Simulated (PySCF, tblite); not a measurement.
**CH₂ClMgO₂+, an ion with solvent molecules: infrared bands, interaction energy, NMR shifts and K edges**

What infrared bands, interaction energy, NMR shifts and K edges should one expect for `[Mg+][Cl]` with `O=CO`?

Computed with tblite 0.8.0 and PySCF 2.14.0; each step states its level. No surroundings beyond the atoms listed, unless a continuum is named. Atoms count from 0, parts from 1.

## 1. Starting point

7 atoms, charge 1, multiplicity 1; geometry: rigid parts in contact. Parts: 1 = atoms 0–1, `[Mg+][Cl]`, charge 1; 2 = atoms 2–6, `O=CO`, charge 0.

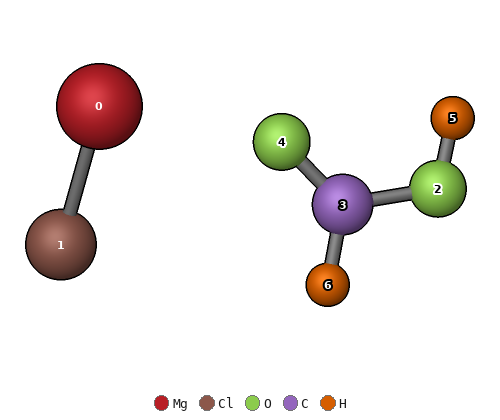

The starting geometry (magnesium red, chlorine brown, oxygen green, carbon purple, hydrogen orange), atoms numbered.

## 2. Docking the parts with GFN2-xTB

Job settings and geometry (Å):

```
{"job": {"kind": "dock", "xc": "GFN2-xTB", "basis": "xTB"}, "charge": 1, "multiplicity": 1, "parts": [{"atoms": "0-1", "charge": 1, "multiplicity": 1}, {"atoms": "2-6", "charge": 0, "multiplicity": 1}]}
Mg    -0.977665    -0.005458     0.332382
Cl     0.977665     0.005458    -0.332382
O      0.574680     2.846915     3.971401
C      0.681717     2.056480     2.916919
O     -0.214778     1.727465     2.202414
H     -0.345979     3.134442     4.097310
H      1.730310     1.745095     2.795451
```

With the program's defaults for keys left out, this is: GFN2-xTB search for minima from random contacts, gas phase.

Command:

```bash
> OMP_NUM_THREADS=1 python cluster_run.py task.json out
```

This one command runs all jobs of the session in turn.

The log of the run:

```text
step      E/eV     max force
  0    -435.19200    2.610
  1    -435.22082    2.727
  2    -435.27888    1.010
  3    -435.31528    0.986
  4    -435.41461    2.249
  5    -435.53565    2.957
  6    -435.63284    2.603
  7    -435.68876    1.080
  8    -435.72827    0.488
  9    -435.74697    0.803
 10    -435.76254    0.689
 11    -435.77325    0.384
 12    -435.78210    0.503
 13    -435.79097    0.670
 14    -435.79734    0.415
 15    -435.79897    0.127
 16    -435.79954    0.085
 17    -435.80014    0.170
 18    -435.80151    0.298
 19    -435.80418    0.435
 20    -435.80857    0.489
 21    -435.81474    0.399
 22    -435.82289    0.260
 23    -435.83316    0.393
 24    -435.84375    0.421
 25    -435.85042    0.252
 26    -435.85308    0.210
 27    -435.85608    0.222
 28    -435.85459    0.620
 29    -435.86683    0.390
 30    -435.87421    0.437
 31    -435.88631    0.582
 32    -435.90585    0.572
 33    -435.92096    0.633
 34    -435.93209    0.528
 35    -435.94411    0.377
 36    -435.95305    0.292
 37    -435.95791    0.531
 38    -435.96157    0.291
 39    -435.96640    0.169
 40    -435.97152    0.112
 41    -435.97239    0.084
 42    -435.97297    0.089
 43    -435.97397    0.098
 44    -435.97552    0.087
 45    -435.97667    0.101
 46    -435.97762    0.118
 47    -435.97860    0.178
 48    -435.97987    0.202
 49    -435.98134    0.204
 50    -435.98316    0.147
 51    -435.98445    0.156
 52    -435.98508    0.120
 53    -435.98585    0.054
 54    -435.98600    0.033
 55    -435.98609    0.024
 56    -435.98619    0.025
 57    -435.98623    0.023
 58    -435.98630    0.031
 59    -435.98642    0.040
 60    -435.98665    0.049
 61    -435.98696    0.051
 62    -435.98723    0.036
 63    -435.98734    0.019
 64    -435.98736    0.015
 65    -435.98738    0.015
 66    -435.98740    0.015
 67    -435.98743    0.016
 68    -435.98747    0.024
 69    -435.98754    0.033
 70    -435.98769    0.040
 71    -435.98793    0.036
 72    -435.98819    0.035
 73    -435.98835    0.013

distinct minima (kcal/mol above the lowest): 0.00 19.24
binding energy -60.994 kcal/mol
```

The steps of the relaxation:

```
step  energy from step 0 (eV)  largest force (eV/Å)
   0                   0.0000                2.6108
   3                  -0.1233                0.9862
   6                  -0.4408                2.6029
   9                  -0.5550                0.8026
  12                  -0.5901                0.5032
  15                  -0.6070                0.1275
  18                  -0.6095                0.2987
  21                  -0.6227                0.3991
  24                  -0.6517                0.4211
  27                  -0.6641                0.2224
  30                  -0.6822                0.4373
  33                  -0.7290                0.6331
  36                  -0.7611                0.2918
  39                  -0.7744                0.1690
  42                  -0.7810                0.0890
  45                  -0.7847                0.1005
  48                  -0.7879                0.2025
  51                  -0.7924                0.1559
  54                  -0.7940                0.0333
  57                  -0.7942                0.0230
  60                  -0.7946                0.0487
  63                  -0.7953                0.0184
  66                  -0.7954                0.0153
  69                  -0.7955                0.0329
  72                  -0.7962                0.0353
  73                  -0.7964                0.0134
```

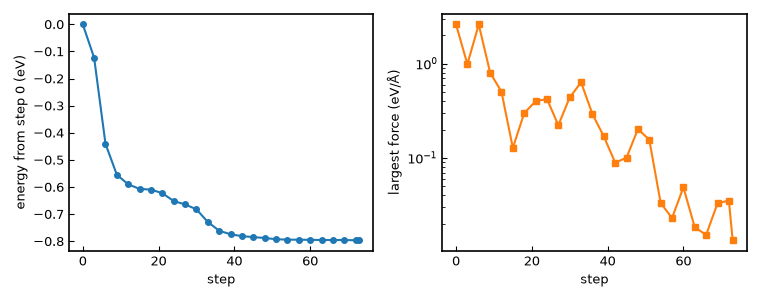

Energy and largest force along the relaxation.

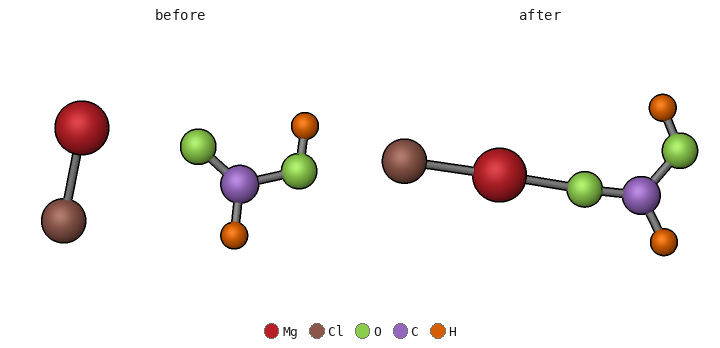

The geometry before (left) and after (right).

Distances of close pairs at the start and the end, largest changes first:

```
   bond  before (Å)  after (Å)  change (Å)
 Mg0–O4       2.661      1.863      -0.798
  O2–C3       1.322      1.273      -0.049
  C3–O4       1.193      1.227      +0.034
  O2–H5       0.973      0.982      +0.010
Mg0–Cl1       2.065      2.073      +0.007
  C3–H6       1.101      1.103      +0.003
```

Bonds that formed: Mg0–O4.

Contacts between the parts in the structure taken on (a selection, picked against the atoms' radii; other short pairs can be missing):

```
   atoms  distance (Å)  kind (by distance and angle)  angle (°)
Mg0···O4          1.86              bonding distance          –
Mg0···C3          3.09  inside the van der Waals sum          –
```

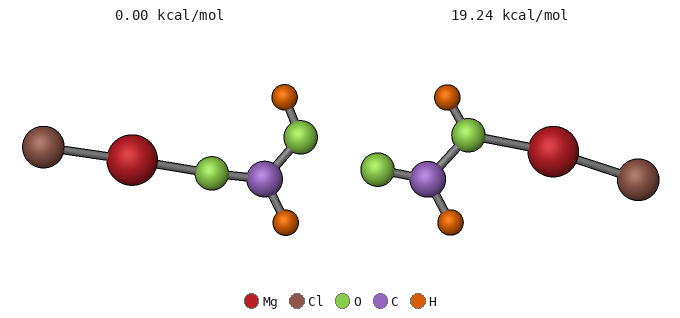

The minima found from 4 starts, with xTB energies counted from the lowest.

## 3. Infrared spectrum: GFN2-xTB

Job settings and geometry (Å):

```
{"job": {"kind": "ir", "xc": "GFN2-xTB", "basis": "xTB"}, "charge": 1, "multiplicity": 1, "parts": [{"atoms": "0-1", "charge": 1, "multiplicity": 1}, {"atoms": "2-6", "charge": 0, "multiplicity": 1}]}
Mg     0.104097     0.549045     0.656530
Cl    -0.449333    -0.532466    -1.022592
O      0.097758     2.808804     3.883425
C      0.921490     2.157944     3.163830
O      0.637842     1.508886     2.161858
H     -0.844563     2.788459     3.607139
H      1.958659     2.229723     3.533304
```

Method: GFN2-xTB harmonic vibrations, gas phase.

The log of the run:

```text
mode    cm-1     km/mol
  1      35.7      4.66
  2      44.9      8.86
  3     116.0      6.86
  4     145.2      6.63
  5     231.7     11.26
  6     532.9     57.13
  7     619.6    111.31
  8     746.9    228.57
  9     966.9     26.50
 10    1107.7    145.79
 11    1278.0      2.01
 12    1325.4     75.23
 13    1653.3   1095.42
 14    2860.6      2.33
 15    3252.6     65.68
```

The strongest bands and the atoms that carry them:

```
cm⁻¹  km/mol                               atoms
 620   111.3  O4 32 %, C3 25 %, H5 22 %, O2 13 %
 747   228.6           H5 63 %, C3 19 %, O2 14 %
1108   145.8                    H5 63 %, O2 22 %
1325    75.2           C3 42 %, O2 30 %, O4 17 %
1653  1095.4                    C3 64 %, O4 30 %
3253    65.7                             H5 94 %
```

Strongest bands of the parts alone (cm⁻¹, km/mol): part 1: 500 (13); part 2: 700 (239), 1124 (209), 1811 (511).

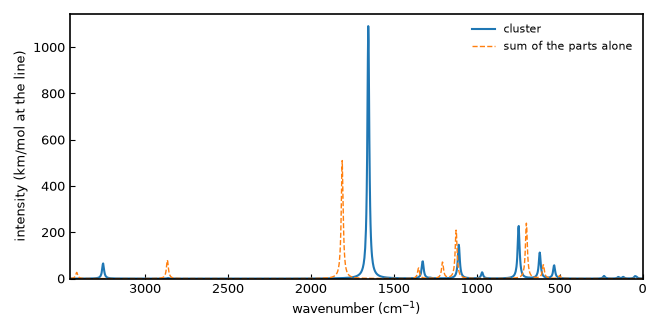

Infrared spectrum, unscaled, lines 14 cm⁻¹ wide, with the parts alone dashed.

On forming the cluster at 298.15 K and 1 atm (harmonic, kcal/mol): zero-point energy +0.55, all enthalpy terms beyond the electronic energy +0.69, −TΔS +8.96.

## 4. Optimising the geometry at PBE0-D3(BJ)/def2-SVP

Job settings and geometry (Å):

```
{"job": {"xc": "PBE0", "basis": "def2-SVP", "d3": "d3bj", "grid": 2, "kind": "geom"}, "charge": 1, "multiplicity": 1, "parts": [{"atoms": "0-1", "charge": 1, "multiplicity": 1}, {"atoms": "2-6", "charge": 0, "multiplicity": 1}]}
Mg     0.104097     0.549045     0.656530
Cl    -0.449333    -0.532466    -1.022592
O      0.097758     2.808804     3.883425
C      0.921490     2.157944     3.163830
O      0.637842     1.508886     2.161858
H     -0.844563     2.788459     3.607139
H      1.958659     2.229723     3.533304
```

The log of the run:

```text
step   0  E = -849.08359221  max force = 0.024251
step   1  E = -849.08714562  max force = 0.007528
step   2  E = -849.08776522  max force = 0.003972
step   3  E = -849.08770277  max force = 0.013342
step   4  E = -849.08802768  max force = 0.002468
step   5  E = -849.08812096  max force = 0.001841
step   6  E = -849.08818568  max force = 0.002154
step   7  E = -849.08830926  max force = 0.002802
step   8  E = -849.08839647  max force = 0.001639
step   9  E = -849.08841626  max force = 0.000505
step  10  E = -849.08841751  max force = 0.000460
step  11  E = -849.08841874  max force = 0.000730
step  12  E = -849.08842082  max force = 0.000487
step  13  E = -849.08842164  max force = 0.000349
optimisation converged
```

Wall time 68 s (1 thread of Arm Neoverse N1, shared host); peak memory 0.45 GiB.

The steps of the relaxation: (the energy doesn't fall at every step)

```
step  energy from step 0 (eV)  largest force component (eV/Å)
   0                   0.0000                          1.2470
   1                  -0.0967                          0.3871
   2                  -0.1136                          0.2042
   3                  -0.1119                          0.6861
   4                  -0.1207                          0.1269
   5                  -0.1232                          0.0947
   6                  -0.1250                          0.1108
   7                  -0.1284                          0.1441
   8                  -0.1307                          0.0843
   9                  -0.1313                          0.0260
  10                  -0.1313                          0.0237
  11                  -0.1313                          0.0375
  12                  -0.1314                          0.0250
  13                  -0.1314                          0.0179
```

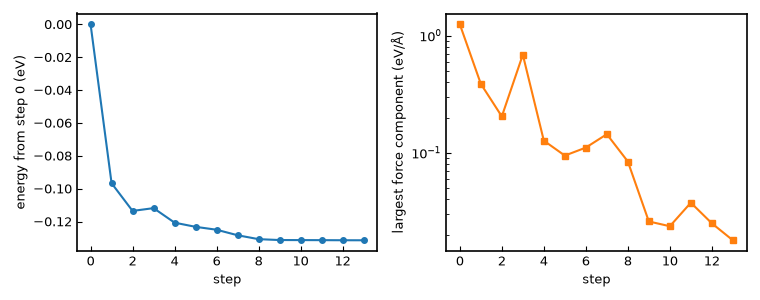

Energy and force, step by step.

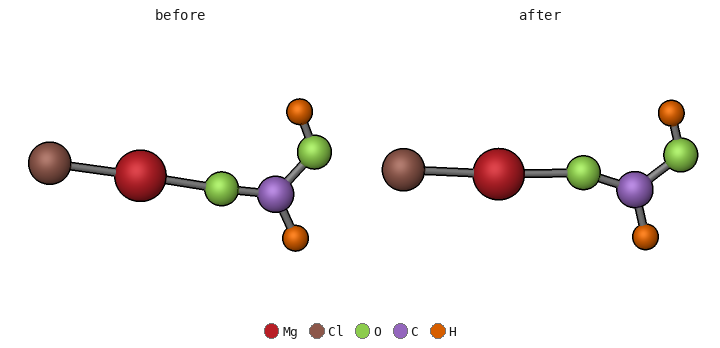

Before and after, at one scale.

Distances of close pairs at the start and the end, largest changes first:

```
   bond  before (Å)  after (Å)  change (Å)
Mg0–Cl1       2.073      2.160      +0.088
 Mg0–O4       1.863      1.915      +0.052
  C3–O4       1.227      1.238      +0.011
  O2–H5       0.982      0.977      -0.005
  O2–C3       1.273      1.276      +0.003
  C3–H6       1.103      1.104      +0.000
```

The end geometry stands in the next job.

```
                         at the end point                 value
  point group (found at 0.08 Å tolerance)                    Cs
rotational constants (GHz, main isotopes)  60.744, 0.855, 0.843
```

Contacts at the end point (a selection, picked against the atoms' radii; other short pairs can be missing):

```
   atoms  distance (Å)  kind (by distance and angle)  angle (°)
Mg0···O4          1.92              bonding distance          –
Mg0···C3          3.11  inside the van der Waals sum          –
```

Against the parts relaxed at this level the binding energy is -67.27 kcal/mol, without counterpoise.

[end of part 1 of 3]
